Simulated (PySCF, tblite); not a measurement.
# C₆H₆BF: geometry, infrared bands and NMR shifts

Aim: predict the infrared bands and NMR shifts of C₆H₆BF (`B[C@@]12C=C[C@@H]1C(F)=C2`).

The runs use tblite 0.8.0 and PySCF 2.14.0, with density-fitted response routines of our own; the level of theory stands in each step. All values are computed, except where a source is named. Atoms count from 0, in the outputs and in this text.

## (1) Starting geometry

14 atoms, charge 0, multiplicity 1; geometry from: force field or distance geometry start.

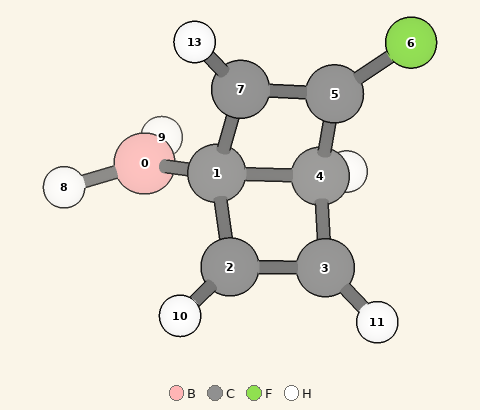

As it starts; boron pink, carbon grey, fluorine green, hydrogen white, atoms numbered.

## (2) Optimising the geometry with GFN2-xTB

Job settings and geometry (Å):

```
{"job": {"kind": "relax", "xc": "GFN2-xTB", "basis": "xTB"}, "charge": 0, "multiplicity": 1}
B      1.766800    -0.492400     0.711100
C      0.508700    -0.049400    -0.087200
C     -0.071100    -0.967500    -1.082600
C     -1.305500    -0.937600    -0.528800
C     -0.830200    -0.054700     0.530700
C     -0.988700     1.365600     0.246200
F     -1.963900     2.279900     0.460400
C      0.235000     1.386900    -0.289000
H      2.733600    -0.817900     0.091300
H      1.861500    -0.587300     1.903100
H      0.352600    -1.457700    -1.966400
H     -2.210800    -1.458000    -0.837100
H     -0.934600    -0.385200     1.583400
H      0.846100     2.174700    -0.757300
```

Run with:

```sh
$ OMP_NUM_THREADS=1 python probes_run.py task.json out
```

One launch serves the whole session: the jobs run in the order shown.

Standard output:

```text
step      E/eV     max force
  0    -591.07137    5.331
  1    -591.50593    1.647
  2    -591.57671    0.817
  3    -591.61155    0.639
  4    -591.63057    0.508
  5    -591.64451    0.427
  6    -591.65665    0.323
  7    -591.66977    0.361
  8    -591.67809    0.275
  9    -591.68195    0.182
 10    -591.68411    0.146
 11    -591.68680    0.142
 12    -591.68916    0.147
 13    -591.69128    0.119
 14    -591.69305    0.105
 15    -591.69507    0.126
 16    -591.69710    0.114
 17    -591.69865    0.097
 18    -591.69954    0.066
 19    -591.70013    0.072
 20    -591.70079    0.081
 21    -591.70158    0.096
 22    -591.70241    0.073
 23    -591.70327    0.077
 24    -591.70418    0.091
 25    -591.70509    0.093
 26    -591.70594    0.081
 27    -591.70677    0.072
 28    -591.70773    0.098
 29    -591.70896    0.107
 30    -591.71034    0.091
 31    -591.71155    0.081
 32    -591.71241    0.069
 33    -591.71299    0.062
 34    -591.71343    0.060
 35    -591.71377    0.047
 36    -591.71403    0.044
 37    -591.71429    0.041
 38    -591.71461    0.047
 39    -591.71499    0.049
 40    -591.71543    0.063
 41    -591.71595    0.065
 42    -591.71662    0.086
 43    -591.71747    0.090
 44    -591.71834    0.077
 45    -591.71897    0.081
 46    -591.71937    0.077
 47    -591.71979    0.070
 48    -591.72035    0.066
 49    -591.72143    0.063
 50    -591.72182    0.055
 51    -591.72242    0.059
 52    -591.72289    0.055
 53    -591.72341    0.064
 54    -591.72392    0.075
 55    -591.72451    0.075
 56    -591.72545    0.084
 57    -591.72691    0.105
 58    -591.72792    0.110
 59    -591.72912    0.089
 60    -591.73026    0.075
 61    -591.73133    0.124
 62    -591.73033    0.159
 63    -591.73287    0.094
 64    -591.73348    0.092
 65    -591.73471    0.112
 66    -591.73541    0.082
 67    -591.73642    0.111
 68    -591.73763    0.121
 69    -591.73194    0.502
 70    -591.73916    0.088
 71    -591.74016    0.077
 72    -591.74104    0.351
 73    -591.74397    0.069
 74    -591.74557    0.059
 75    -591.74559    0.357
 76    -591.74837    0.054
 77    -591.74918    0.057
 78    -591.74826    0.332
 79    -591.75081    0.050
 80    -591.75153    0.050
 81    -591.75266    0.174
 82    -591.75349    0.028
 83    -591.75373    0.023
 84    -591.75388    0.022
 85    -591.75392    0.018
 86    -591.75399    0.019
 87    -591.75405    0.016
 88    -591.75409    0.015
 89    -591.75412    0.015
 90    -591.75416    0.020
 91    -591.75422    0.023
 92    -591.75429    0.025
 93    -591.75434    0.017
 94    -591.75436    0.011
 95    -591.75437    0.008
```

Relaxation path: (not every step is listed)

```
step  energy from step 0 (eV)  largest force (eV/Å)
   0                   0.0000                5.3314
   1                  -0.4346                1.6469
   2                  -0.5053                0.8172
   3                  -0.5402                0.6388
   4                  -0.5592                0.5079
   5                  -0.5731                0.4272
   6                  -0.5853                0.3232
   7                  -0.5984                0.3615
   8                  -0.6067                0.2753
  16                  -0.6257                0.1139
  24                  -0.6328                0.0911
  32                  -0.6410                0.0688
  40                  -0.6441                0.0633
  48                  -0.6490                0.0658
  56                  -0.6541                0.0838
  64                  -0.6621                0.0916
  72                  -0.6697                0.3515
  80                  -0.6802                0.0503
  88                  -0.6827                0.0148
  90                  -0.6828                0.0199
  91                  -0.6829                0.0232
  92                  -0.6829                0.0246
  93                  -0.6830                0.0168
  94                  -0.6830                0.0107
  95                  -0.6830                0.0084
```

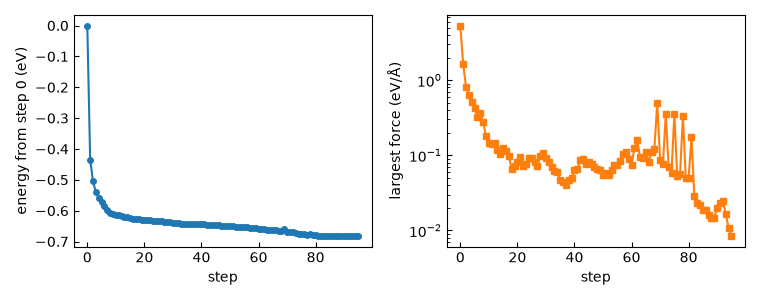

Energy and largest force along the relaxation.

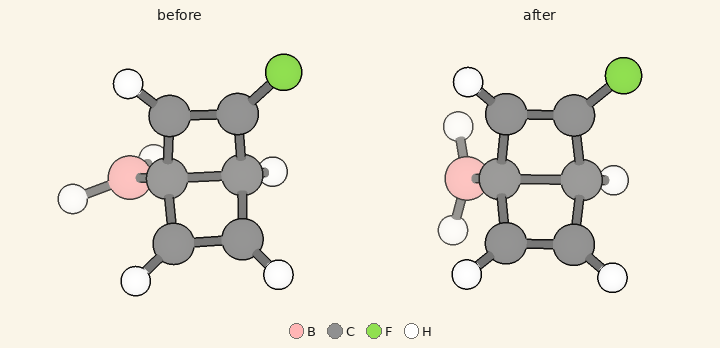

The geometry before (left) and after (right).

Distances of close pairs at the start and the end, largest changes first:

```
  bond  before (Å)  after (Å)  change (Å)
 C1–C4       1.475      1.600      +0.126
 C3–C4       1.459      1.509      +0.050
 C1–C7       1.476      1.523      +0.047
 C1–C2       1.473      1.518      +0.045
 C4–C5       1.457      1.497      +0.039
 B0–H9       1.200      1.168      -0.031
C7–H13       1.102      1.071      -0.031
 C2–C3       1.353      1.327      -0.026
```

The next job starts from the end point, and lists it.

## (3) Harmonic vibrations with GFN2-xTB

Job settings and geometry (Å):

```
{"job": {"kind": "ir", "xc": "GFN2-xTB", "basis": "xTB"}, "charge": 0, "multiplicity": 1}
B      1.775773    -0.495197     0.727916
C      0.576966    -0.023557    -0.128354
C     -0.044981    -0.881822    -1.215670
C     -1.220268    -1.008881    -0.613215
C     -0.855415    -0.151838     0.573453
C     -0.932907     1.321560     0.322444
F     -1.928430     2.158139     0.639665
C      0.232427     1.450574    -0.292976
H      2.134404    -1.605145     0.660463
H      2.283799     0.249974     1.470520
H      0.372379    -1.226857    -2.141550
H     -2.144831    -1.506043    -0.837241
H     -1.017099    -0.530975     1.576183
H      0.767505     2.249595    -0.763804
```

Standard output:

```text
mode    cm-1     km/mol
  1     128.1      1.40
  2     139.3      0.35
  3     196.6      1.73
  4     268.9      0.82
  5     333.5      3.03
  6     389.6      3.73
  7     441.7      3.42
  8     568.4      1.74
  9     610.6     18.67
 10     709.3      3.73
 11     774.3     22.64
 12     805.5      7.31
 13     811.5     98.75
 14     816.4     42.22
 15     833.2     12.68
 16     839.8     19.48
 17     923.3     22.54
 18     968.9     56.14
 19     996.1      1.03
 20    1035.0      0.99
 21    1061.8      7.86
 22    1076.1      3.03
 23    1127.0     30.08
 24    1146.8      5.69
 25    1175.3     17.77
 26    1208.9     65.19
 27    1241.5    126.18
 28    1277.7     79.37
 29    1646.4      4.50
 30    1720.0    110.85
 31    2649.0    103.67
 32    2687.4    116.46
 33    3026.7     32.97
 34    3129.5     19.79
 35    3151.1     44.12
 36    3167.5     18.07
```

The strongest bands and the atoms that carry them (share of the mass-weighted mode):

```
cm⁻¹  km/mol                                 atoms
 812    98.8             H8 28 %, H9 27 %, B0 23 %
 969    56.1            C4 33 %, C7 24 %, H12 10 %
1209    65.2  C3 23 %, H11 18 %, C2 12 %, H10 11 %
1242   126.2                      C5 50 %, C4 29 %
1278    79.4                      C1 55 %, B0 18 %
1720   110.8                      C5 58 %, C7 37 %
2649   103.7                      H8 49 %, H9 47 %
2687   116.5             H9 45 %, H8 43 %, B0 11 %
```

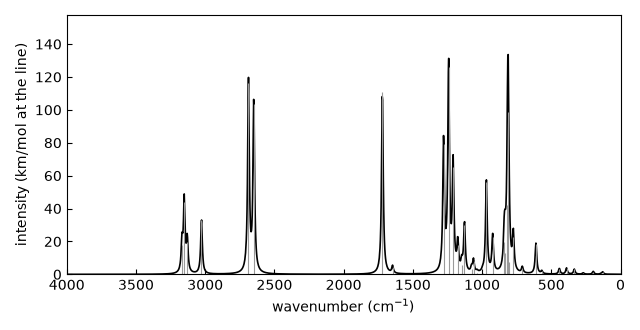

The infrared spectrum from these modes, unscaled. Lines are broadened to a width of 14 cm⁻¹ (Lorentzian).

## (4) NMR shieldings: PBE0/pcSseg-1

Same as in step 3 but for these lines:

```diff
@@ -1,2 +1,2 @@
-{"job": {"kind": "ir", "xc": "GFN2-xTB", "basis": "xTB"}, "charge": 0, "multiplicity": 1}
+{"job": {"kind": "nmr", "xc": "PBE0", "basis": "pcSseg-1"}, "charge": 0, "multiplicity": 1}
 B      1.775773    -0.495197     0.727916
```

Method: GIAO PBE0/pcSseg-1 NMR shielding, non-relativistic, gas phase.

Standard output:

```text
coarse grid: 12408 points
cycle   1  E = -356.2338923418  dE =  1.440e+00  |g| = 4.857e-01  |ddm| = 3.535e+00
cycle   2  E = -356.2028380948  dE =  3.105e-02  |g| = 6.401e-01  |ddm| = 9.115e-01
cycle   3  E = -356.2800050000  dE = -7.717e-02  |g| = 1.208e-01  |ddm| = 5.534e-01
cycle   4  E = -356.2829868225  dE = -2.982e-03  |g| = 5.750e-02  |ddm| = 1.506e-01
cycle   5  E = -356.2837214990  dE = -7.347e-04  |g| = 1.372e-02  |ddm| = 5.577e-02
cycle   6  E = -356.2837620699  dE = -4.057e-05  |g| = 3.984e-03  |ddm| = 1.542e-02
cycle   7  E = -356.2837655858  dE = -3.516e-06  |g| = 1.137e-03  |ddm| = 4.407e-03
final grid: 122296 points
cycle   8  E = -356.3387101452  dE = -3.705e-05  |g| = 8.532e-03  |ddm| = 3.835e-02
cycle   9  E = -356.3386949308  dE =  1.521e-05  |g| = 1.223e-02  |ddm| = 2.066e-02
cycle  10  E = -356.3387284332  dE = -3.350e-05  |g| = 1.262e-03  |ddm| = 1.148e-02
cycle  11  E = -356.3387287028  dE = -2.696e-07  |g| = 3.285e-04  |ddm| = 1.243e-03
cycle  12  E = -356.3387287187  dE = -1.589e-08  |g| = 1.467e-04  |ddm| = 3.785e-04
cycle  13  E = -356.3387287237  dE = -4.981e-09  |g| = 5.548e-05  |ddm| = 1.692e-04
cycle  14  E = -356.3387287244  dE = -7.200e-10  |g| = 1.068e-05  |ddm| = 5.126e-05
converged SCF energy = -356.3387287244

GIAO shielding tensors (ppm)
atom      isotropic    diamagn.    paramagn.     s11        s22        s33       span
  0 B       14.751     190.127    -175.376    -55.364    -30.076    129.693    185.057
  1 C      132.460     251.750    -119.290    109.450    124.566    163.364     53.914
  2 C       21.273     251.852    -230.578    -99.829      1.559    162.090    261.919
  3 C       37.654     252.621    -214.967    -77.171     27.831    162.303    239.473
  4 C      128.472     251.967    -123.495    100.233    135.310    149.873     49.640
  5 C       10.667     253.475    -242.808    -90.371     35.965     86.409    176.780
  6 F      252.944     471.503    -218.558    141.225    266.688    350.919    209.694
  7 C       59.140     253.750    -194.609    -14.228     41.034    150.615    164.843
  8 H       23.945      29.412      -5.468     16.654     27.124     28.056     11.401
  9 H       24.027      29.393      -5.365     16.543     27.246     28.293     11.750
 10 H       24.042      31.552      -7.510     21.383     24.564     26.180      4.796
 11 H       24.664      31.396      -6.731     22.888     25.081     26.024      3.136
 12 H       27.533      30.786      -3.253     25.951     26.504     30.143      4.191
 13 H       25.586      31.085      -5.500     23.992     24.948     27.818      3.826
```

Run time: 16 s. Hardware: 1 thread of Arm Neoverse V2, shared host; peak memory 0.74 GiB.

Shifts follow as δ = σ(reference) − σ, with reference shieldings (ppm) from runs at the same level and on the same kind of geometry: 1H TMS 31.72, 13C TMS 186.9, 19F CFCl3 170.9, 11B BF3·OEt2 100.1. The references are single molecules in the gas phase, so shifts against H2O, NH3, PH3, H3PO4 or CFCl3 are not on the usual liquid scales and can be off by tens of ppm. Atoms listed in one row are averaged.

```
 atoms                                       environment  σ (ppm)  δ (ppm)  δ scaled to CDCl3
    C5                   fully substituted alkene carbon     10.7    176.3              170.1
    C2                                         alkene CH     21.3    165.7              159.8
    C3                                         alkene CH     37.7    149.3              143.8
    C7                                         alkene CH     59.1    127.8              122.8
    C4                                    allylic sp3 CH    128.5     58.5               55.1
    C1  allylic fully substituted sp3 carbon bonded to B    132.5     54.5               51.2
H8, H9                   hydrogen on a boron bonded to C    23.99     7.73                  –
   H10                          hydrogen on an alkene CH    24.04     7.67               7.34
   H11                          hydrogen on an alkene CH    24.66     7.05               6.75
   H13                          hydrogen on an alkene CH    25.59     6.13               5.89
   H12                     hydrogen on an allylic sp3 CH    27.53     4.18               4.05
    B0                            boron bonded to C, 2 H     14.8     85.3                  –
    F6                                  vinylic fluorine    252.9    -82.0                  –
```

The scaled column applies a straight-line fit of computed shieldings to shifts measured in CDCl3, and one for carbons that bear F (root-mean-square error 0.16 ppm for H, 1.9 ppm for C).

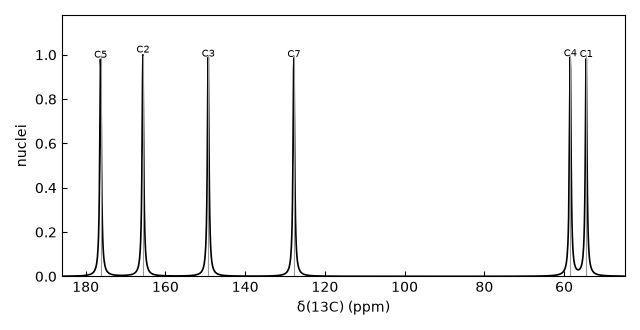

13C lines at the computed shifts, without couplings. Lines are broadened to a width of 0.49 ppm (Lorentzian).

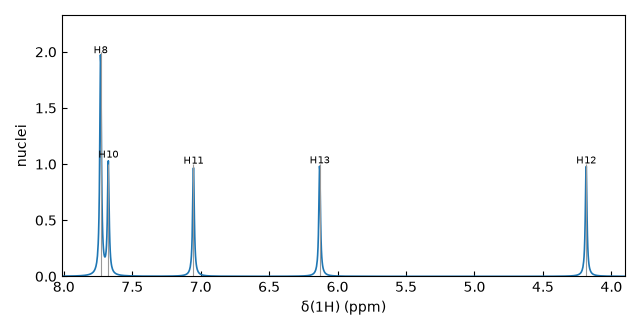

1H lines at the computed shifts, without couplings. Lines are broadened to a width of 0.01 ppm (Lorentzian).

The run also stored atomic charges by several schemes (e):

```
atoms  Mulliken    IAO  Hirshfeld  ESP fit
   B0      0.32   0.04       0.14     0.28
   C1     -0.49  -0.09      -0.05     0.21
   C2      0.02  -0.14      -0.04    -0.32
   C3     -0.04  -0.16      -0.05    -0.18
   C4     -0.22  -0.11      -0.02    -0.03
   C5      0.36   0.28       0.08     0.21
   F6     -0.26  -0.25      -0.09    -0.15
   C7     -0.06  -0.21      -0.07    -0.39
```

Hirshfeld charges:

B0 0.14; C1 -0.05; C2 -0.04; C3 -0.05; C4 -0.02; C5 0.08; F6 -0.09; C7 -0.07; H8 -0.06; H9 -0.06; H10 0.06; H11 0.05; H12 0.06; H13 0.06

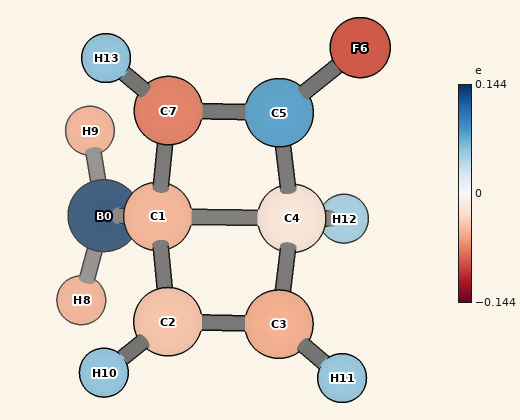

Hirshfeld charges, as colours on the atoms.

Mayer bond orders: B0–C1 0.92, C1–C2 0.98, C2–C3 1.80, C3–C4 0.98, C4–C5 1.02, C5–F6 1.00, C5–C7 1.78, C4–C1 0.91, C7–C1 0.97.

Ring of atoms C1, C2, C3, C4: NICS(0) -1.0, NICS(1) -1.7, NICS(1)zz -1.2 ppm (means of both faces).

Ring of atoms C1, C4, C5, C7: NICS(0) -9.4, NICS(1) -2.3, NICS(1)zz -3.8 ppm (means of both faces).

## (5) Results

| quantity | value |
| --- | --- |
| strongest single infrared mode (GFN2-xTB) | 1242 cm⁻¹, 126 km/mol |
| zero-point energy (GFN2-xTB) | 61.6 kcal/mol |
| 13C shifts against TMS (PBE0/pcSseg-1) | 176.3, 165.7, 149.3, 127.8, 58.5, 54.5 ppm |
| 1H shifts against TMS (PBE0/pcSseg-1, means over atoms taken as alike) | 7.73, 7.67, 7.05, 6.13, 4.18 ppm |
| 11B shifts against BF3·OEt2 (PBE0/pcSseg-1) | 85.3 ppm |
| 19F shifts against CFCl3 (PBE0/pcSseg-1) | -82.0 ppm |

What this shows: The optimisation took 95 steps and gained 0.683 eV; among the close pairs (by a distance rule), C1–C4 changed most, from 1.475 to 1.600 Å. No mode is imaginary among the 36: a minimum at this level. The strongest single mode, at 1242 cm⁻¹, moves mainly C5 and C4. GFN2-xTB is a fitted tight-binding method: band positions and strengths are rough. Its intensities can rank the bands wrongly. At PBE0/pcSseg-1: The widest tensor belongs to C2: span 262 ppm, with a paramagnetic part of -231 ppm.
